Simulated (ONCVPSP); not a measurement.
# Pseudopotential generation for Ru: ONCV, PBE

Aim: build the potential from the settings below, then test how well it stands in for the atom: other configurations, scattering, ghost states and the plane-wave cutoff that it needs.

Program: ONCVPSP 4.0.1. Reference atom: PBE, scalar-relativistic, spherical and spin-unpolarised. All values are calculated.

## Step 1: The atom and the settings

Typed settings, in words:

- element: ruthenium (Ru, Z = 44)
- type: optimised norm-conserving Vanderbilt (ONCV)
- frozen core: [Ar] 3d10
- valence charge: 16
- reference configuration: 4s2 4p6 4d7 5s1
- partial waves: 4s+5s: rc 1.65 bohr, ncon 4, nbas 7, qcut 9 1/bohr, 2 projectors; 4p: rc 1.35 bohr, ncon 4, nbas 7, qcut 6.1 1/bohr, 2 projectors, debl 3.9 Ha; 4d: rc 1.65 bohr, ncon 4, nbas 8, qcut 8.6 1/bohr, 2 projectors, debl 1.1 Ha
- local potential: polynomial inside 0.90 bohr (lpopt 5, dvloc0 0 Ha)
- core correction: Teter function, fcfact 2.75, rcfact 1.6

An earlier all-electron run gives the scale for the radii.

All-electron outer shells of the reference configuration (PBE, scalar-relativistic, ld1.x):

| shell | level (eV) | outermost node (bohr) | outermost maximum (bohr) |
| --- | --- | --- | --- |
| 3d | -273.12 | – | 0.30 |
| 4s | -76.37 | 0.48 | 0.92 |
| 4p | -46.42 | 0.49 | 0.98 |
| 4d | -5.20 | 0.48 | 1.21 |
| 5s | -4.24 | 1.24 | 2.73 |
| 5p | -0.91 | 1.41 | 3.97 |

## Step 2: Generation

Ru.dat reads:

```
# ATOM AND REFERENCE CONFIGURATION
# atsym  z   nc   nv     iexc    psfile
  Ru 44.00    6    4        4      upf
#
#   n    l    f
    1    0    2.00
    2    0    2.00
    2    1    6.00
    3    0    2.00
    3    1    6.00
    3    2   10.00
    4    0    2.00
    4    1    6.00
    4    2    7.00
    5    0    1.00
#
# PSEUDOPOTENTIAL AND OPTIMIZATION
# lmax
    2
#
#   l,   rc,      ep,       ncon, nbas, qcut
    0    1.65    0.00    4    7    9.00
    1    1.35    0.00    4    7    6.10
    2    1.65    0.00    4    8    8.60
#
# LOCAL POTENTIAL
# lloc, lpopt,  rc(5),   dvloc0
    4    5    0.90    0.00
#
# VANDERBILT-KLEINMAN-BYLANDER PROJECTORs
# l, nproj, debl
    0    2    3.60
    1    2    3.90
    2    2    1.10
#
# MODEL CORE CHARGE
# icmod, fcfact, rcfact
    3    2.75    1.60
#
# LOG DERIVATIVE ANALYSIS
# epsh1, epsh2, depsh
   -4.00    5.00    0.02
#
# OUTPUT GRID
# rlmax, drl
    6.00    0.01
#
# TEST CONFIGURATIONS
# ncnf
    4
# nvcnf
#   n    l    f
    4
    4    0    2.00
    4    1    6.00
    4    2    7.00
    5    0    0.00
#
    4
    4    0    2.00
    4    1    6.00
    4    2    6.00
    5    0    0.00
#
    4
    4    0    2.00
    4    1    6.00
    4    2    5.00
    5    0    0.00
#
    4
    4    0    2.00
    4    1    6.00
    4    2    8.00
    5    0    0.00
#
```

Run with:

```sh
oncvpsp.x < Ru.dat > Ru.out
```

What the program wrote to Ru.out (without the consistency checks and plot data):

```text
ONCVPSP  (Optimized Norm-Conservinng Vanderbilt PSeudopotential)
scalar-relativistic version 4.0.1

#   n    l    f        energy (Ha)
    1    0    2.00    -8.0619226E+02
    2    0    2.00    -1.1591338E+02
    2    1    6.00    -1.0381142E+02
    3    0    2.00    -2.0412248E+01
    3    1    6.00    -1.6435177E+01
    3    2   10.00    -1.0036845E+01
    4    0    2.00    -2.8065926E+00
    4    1    6.00    -1.7057633E+00
    4    2    7.00    -1.9118430E-01
    5    0    1.00    -1.5580714E-01

Reference configufation results
  iterations    32
  all-electron total energy (Ha)   -4.53075259D+03

Begin loop to  construct optimized pseudo wave functions
and semi-local pseudopoentials for all angular momenta

Calculating optimized projector #   1

 for l=   0

    Fraction of norm inside rc  0.948133
    Optimizing pswf for qcut=   9.01 a_B^-1,  ecut=  40.57 Ha
    Residual kinetic energy error=  1.55D-07 Ha

    Energy error per electron        Cutoff
         Ha          eV             Ha
         0.01000     0.27211       18.96
         0.00100     0.02721       24.86
         0.00010     0.00272       29.41
         0.00001     0.00027       33.43

Calculating optimized projector #   2

 for l=   0

    Fraction of norm inside rc  0.048006
    Optimizing pswf for qcut=   9.01 a_B^-1,  ecut=  40.57 Ha
    Residual kinetic energy error=  4.65D-08 Ha

    Energy error per electron        Cutoff
         Ha          eV             Ha
         0.01000     0.27211       13.76
         0.00100     0.02721       21.75
         0.00010     0.00272       27.69
         0.00001     0.00027       32.48

   Wellstate for l =  1  n =  6
     eigenvalue =   2.1942
     asymptotic potential =   2.6942
     half-point radius =  3.1334

Calculating optimized projector #   1

 for l=   1

    Fraction of norm inside rc  0.743684
    Optimizing pswf for qcut=   6.09 a_B^-1,  ecut=  18.54 Ha
    Residual kinetic energy error=  2.40D-03 Ha

    Energy error per electron        Cutoff
         Ha          eV             Ha
         0.01000     0.27211       10.91
         0.00100     0.02721       39.95
         0.00010     0.00272       78.48
         0.00001     0.00027      102.90

Calculating optimized projector #   2

 for l=   1

    Fraction of norm inside rc  0.060291
    Optimizing pswf for qcut=   6.09 a_B^-1,  ecut=  18.54 Ha
    Residual kinetic energy error=  1.70D-03 Ha

    Energy error per electron        Cutoff
         Ha          eV             Ha
         0.01000     0.27211       10.71
         0.00100     0.02721       22.83
         0.00010     0.00272       67.66
         0.00001     0.00027       95.43

   Wellstate for l =  2  n =  5
     eigenvalue =   0.9088
     asymptotic potential =   1.4088
     half-point radius =  3.5250

Calculating optimized projector #   1

 for l=   2

    Fraction of norm inside rc  0.569486
    Optimizing pswf for qcut=   8.60 a_B^-1,  ecut=  36.99 Ha
    Residual kinetic energy error=  9.53D-07 Ha

    Energy error per electron        Cutoff
         Ha          eV             Ha
         0.01000     0.27211       18.73
         0.00100     0.02721       24.68
         0.00010     0.00272       29.29
         0.00001     0.00027       33.29

Calculating optimized projector #   2

 for l=   2

    Fraction of norm inside rc  0.159639
    Optimizing pswf for qcut=   8.60 a_B^-1,  ecut=  36.99 Ha
    Residual kinetic energy error=  1.18D-06 Ha

    Energy error per electron        Cutoff
         Ha          eV             Ha
         0.01000     0.27211       18.12
         0.00100     0.02721       24.37
         0.00010     0.00272       29.41
         0.00001     0.00027       33.64

Construct Vanderbilt / Kleinmman-Bylander projectors

B matrix Hermiticity error, ll=   0
   1   2    2.5721E-04

  Orthonormal projector coefficients  1.7477E+01  2.0951E+00

B matrix Hermiticity error, ll=   1
   1   2   -5.1428E-04

  Orthonormal projector coefficients  1.3096E+01  2.5107E+00

B matrix Hermiticity error, ll=   2
   1   2    1.1801E-04

  Orthonormal projector coefficients  6.1780E+00  8.0132E-01

Model core correction analysis
  based on d2Exc/dn_idn_j

d2excae - all-electron derivatives

   -3.432838D-02   -3.043987D-02   -1.681347D-02   -1.692203D-03
   -3.044007D-02   -2.844937D-02   -1.794185D-02   -2.106975D-03
   -1.681371D-02   -1.794198D-02   -1.806087D-02   -9.294950D-03
   -1.692071D-03   -2.106548D-03   -9.292989D-03   -2.801148D-02

d2excps - pseudofunction derivatives with no core correction

   -4.000073D-02   -3.385717D-02   -1.796055D-02   -2.200392D-03
   -3.385791D-02   -3.086777D-02   -1.898295D-02   -2.418945D-03
   -1.796095D-02   -1.898311D-02   -1.858571D-02   -9.392460D-03
   -2.200279D-03   -2.418542D-03   -9.390501D-03   -2.804848D-02

rms 2nd derivative error    2.049246E-03

rmatch, rhocmatch    0.6893   16.2392

Teter function model core charge with specified parameters

d2excps - pseudofunction derivatives with core correction

   -2.995501D-02   -2.709663D-02   -1.571894D-02   -1.539528D-03
   -2.709668D-02   -2.601647D-02   -1.728279D-02   -1.984902D-03
   -1.571903D-02   -1.728285D-02   -1.794480D-02   -9.253699D-03
   -1.539378D-03   -1.984467D-03   -9.251738D-03   -2.800161D-02

rms 2nd derivative error    1.781139E-03

Pseudoatom total energy  -95.339722

Diagnostic tests using Vanderbilt-Kleinman-Bylander pseudopotentials
  1 or more projectors used as specified by nproj input data

   l    rcore       rmatch      e in        delta e   norm test  slope test

   0   1.6508401   1.7009632  -2.8065926   0.0000015   1.0001680   1.0001575
   0   1.6508401   1.7009632  -0.1558071   0.0000032   1.0000375   1.0000314

   1   1.3551010   1.3962448  -1.7057633  -0.0000162   1.0001368   1.0001603
   1   1.3551010   1.3962448   2.1942367   0.0000555   1.0004703   1.0004703

   2   1.6508401   1.7009632  -0.1911843   0.0000019   1.0000767   1.0000922
   2   1.6508401   1.7009632   0.9088157   0.0000078   1.0002300   1.0002300

 Testing for bound ghosts
   n   l    E NL Schr. Eq   E Basis Diag.   E Cutoff

   1   0       -2.806591       -2.806588     69.87
   2   0       -0.155804       -0.083472     69.87

   2   1       -1.705780       -1.705606    121.26

   3   2       -0.191182       -0.185546    126.29

 Testing for highly-localized positive-energy ghosts
       l    <radius>/rc     E Basis Diag.   E Cutoff

       0        0.220396        3.365642     69.87  WARNING - GHOST(+)

Test configuration 0

   n   l     f        eae           eps        diff
   1   0  2.0000 -806.19226258
   2   0  2.0000 -115.91337527
   2   1  6.0000 -103.81142209
   3   0  2.0000  -20.41224764
   3   1  6.0000  -16.43517702
   3   2 10.0000  -10.03684495
   4   0  2.0000   -2.80659264   -2.80659114    1.50D-06
   4   1  6.0000   -1.70576332   -1.70577955   -1.62D-05
   4   2  7.0000   -0.19118430   -0.19118238    1.93D-06
   5   0  1.0000   -0.15580714   -0.15580393    3.21D-06

    Total energies and differences
      AE_ref= -4.53075259D+03  AE_tst= -4.53075259D+03  dif=  0.00D+00
      PS_ref= -9.53397224D+01  PS_tst= -9.53397224D+01  dif=  7.67D-13
      PSP excitation error= -7.67D-13

Test configuration 1

   n   l     f        eae           eps        diff
   1   0  2.0000 -806.46376883
   2   0  2.0000 -116.18083304
   2   1  6.0000 -104.07911963
   3   0  2.0000  -20.68091432
   3   1  6.0000  -16.70382927
   3   2 10.0000  -10.30517050
   4   0  2.0000   -3.07860716   -3.07906887   -4.62D-04
   4   1  6.0000   -1.97905601   -1.97930151   -2.45D-04
   4   2  7.0000   -0.46095259   -0.46093629    1.63D-05

    Total energies and differences
      AE_ref= -4.53075259D+03  AE_tst= -4.53048460D+03  dif=  2.68D-01
      PS_ref= -9.53397224D+01  PS_tst= -9.50716598D+01  dif=  2.68D-01
      PSP excitation error= -6.93D-05

Test configuration 2

   n   l     f        eae           eps        diff
   1   0  2.0000 -806.94069381
   2   0  2.0000 -116.66201928
   2   1  6.0000 -104.56000089
   3   0  2.0000  -21.15985756
   3   1  6.0000  -17.18277160
   3   2 10.0000  -10.78457442
   4   0  2.0000   -3.54654378   -3.54667886   -1.35D-04
   4   1  6.0000   -2.44066224   -2.44072436   -6.21D-05
   4   2  6.0000   -0.88700655   -0.88699645    1.01D-05

    Total energies and differences
      AE_ref= -4.53075259D+03  AE_tst= -4.52981626D+03  dif=  9.36D-01
      PS_ref= -9.53397224D+01  PS_tst= -9.44033099D+01  dif=  9.36D-01
      PSP excitation error= -8.08D-05

Test configuration 3

   n   l     f        eae           eps        diff
   1   0  2.0000 -807.49912553
   2   0  2.0000 -117.22678289
   2   1  6.0000 -105.12440761
   3   0  2.0000  -21.71866251
   3   1  6.0000  -17.74156215
   3   2 10.0000  -11.34428134
   4   0  2.0000   -4.08196066   -4.08171610    2.45D-04
   4   1  6.0000   -2.96656351   -2.96630848    2.55D-04
   4   2  5.0000   -1.37266426   -1.37249826    1.66D-04

    Total energies and differences
      AE_ref= -4.53075259D+03  AE_tst= -4.52869090D+03  dif=  2.06D+00
      PS_ref= -9.53397224D+01  PS_tst= -9.32779458D+01  dif=  2.06D+00
      PSP excitation error= -8.60D-05

Test configuration 4

   n   l     f        eae           eps        diff
   1   0  2.0000 -806.09057014
   2   0  2.0000 -115.80569836
   2   1  6.0000 -103.70417318
   3   0  2.0000  -20.30544260
   3   1  6.0000  -16.32835097
   3   2 10.0000   -9.92960113
   4   0  2.0000   -2.70454172   -2.70528435   -7.43D-04
   4   1  6.0000   -1.60777332   -1.60815434   -3.81D-04
   4   2  8.0000   -0.11581770   -0.11578730    3.04D-05

    Total energies and differences
      AE_ref= -4.53075259D+03  AE_tst= -4.53076481D+03  dif= -1.22D-02
      PS_ref= -9.53397224D+01  PS_tst= -9.53518374D+01  dif= -1.21D-02
      PSP excitation error= -1.08D-04
```

Wall time 4.1 s (1 thread of Intel Xeon Platinum 8488C, shared host).

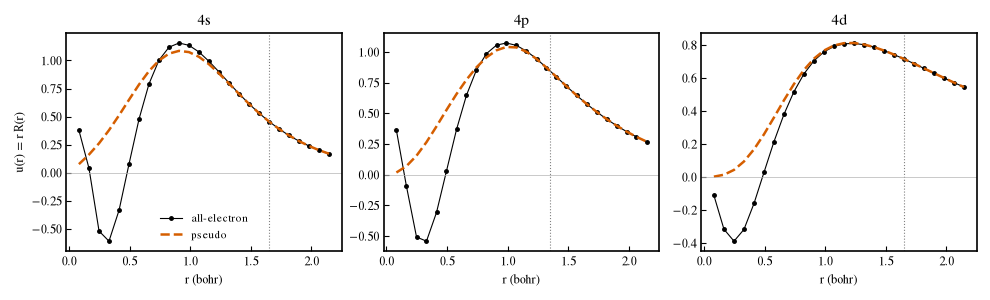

All-electron and pseudo partial waves (4s, 4p, 4d), with the matching radii dotted. The curves join 26 sampled radii, too few to resolve the innermost nodes.

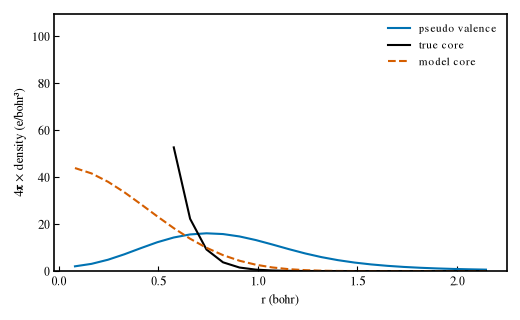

Valence density, true core and model core. The true core is left out near the nucleus, where the program caps it.

## Step 3: Transferability, from the output's test configurations

Excitation and ionisation energies from 4s2 4p6 4d7 5s1, with the error of the potential.

| valence configuration | charge | ΔE all-electron (eV) | error AE − PS (meV) |
| --- | --- | --- | --- |
| 4s2 4p6 4d7 5s0 | +1 | 7.292 | -1.9 |
| 4s2 4p6 4d6 5s0 | +2 | 25.479 | -2.2 |
| 4s2 4p6 4d5 5s0 | +3 | 56.101 | -2.3 |
| 4s2 4p6 4d8 5s0 | 0 | -0.333 | -2.9 |

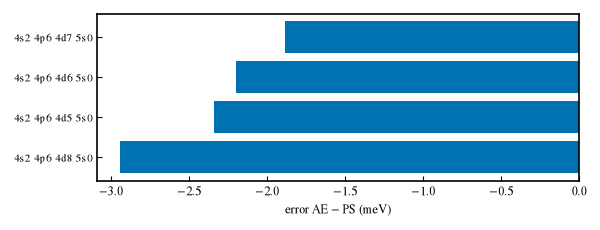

Error of the potential in each test configuration.

## Step 4: Does it scatter like the atom?

Taken from the files of the generation run. The phase is arctan(r·R′/R) of the radial function R, unwrapped, with energies in Ha. A pole is an energy at which the radial function vanishes at the test radius. The pseudo phase is shifted by a multiple of π to meet the all-electron one at the reference energy. Levels narrower than the energy grid can be missing from the poles. The last column is the largest difference on the grid between −0.5 and +0.5 Ha.

```tsv
channel	radius (bohr)	reference (Ha)	poles AE	poles PS	window around the reference with phases within 0.05 rad (Ha)	largest difference near zero (rad)
s	1.67	-0.16	-2.37	-2.37, 3.35	below 3.2	0.000
p	1.37	-1.71	0.22	0.22	the whole range	0.000
d	1.67	-0.19	1.08	1.08	the whole range	0.000
```

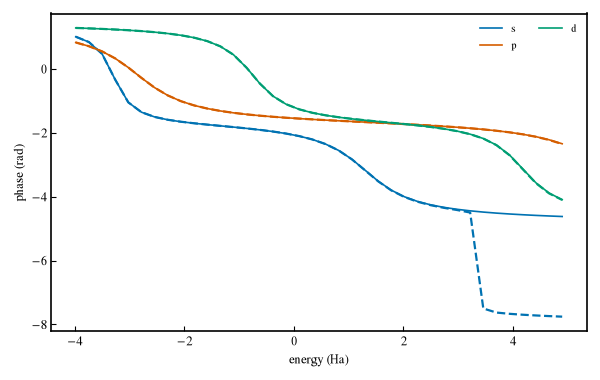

All-electron (solid) and pseudo (dashed) phases against energy.

## Step 5: Plane-wave cutoff and ghosts

Read off the output, the cutoffs (Ha) at which the residual kinetic energy of the hardest occupied pseudo-wave falls to 1 and 0.1 mHa per electron: 40 Ha and 78 Ha.

The program's own ghost test: no bound ghost flagged; GHOST(+) flagged for s at 91.6 eV.

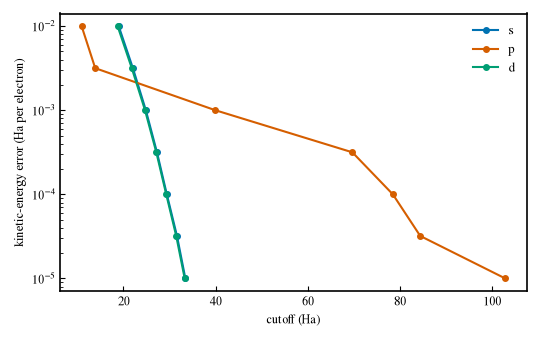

Convergence profile of the first projector's wave in each channel.

## Step 6: Summary of results

```
                                                quantity                          value
  cutoffs for 1 and 0.1 mHa per electron, occupied waves                40 Ha and 78 Ha
                                            bound ghosts                     none found
                                          GHOST(+) flags                     s at 92 eV
                            largest test error (AE − PS)  -2.9 meV, for 4s2 4p6 4d8 5s0
largest phase difference near zero energy, channels read                      0.000 rad
 rms error of d²Exc/dn², without and with the model core              2.05 and 1.78 mHa
```

What this shows: By total energies transferability is very good: the largest error is 2.9 meV on 0.3 eV, for 4s2 4p6 4d8 5s0. By its cutoff, 40 Ha for the looser tolerance, it is hard. At the looser tolerance the 4p wave is the slowest; 4s needs 25 Ha. It is free of bound ghosts as far as tested. Near zero energy the phases of the channels with partial waves agree within 0.001 rad. The program also flags highly localised states, GHOST(+) (s).
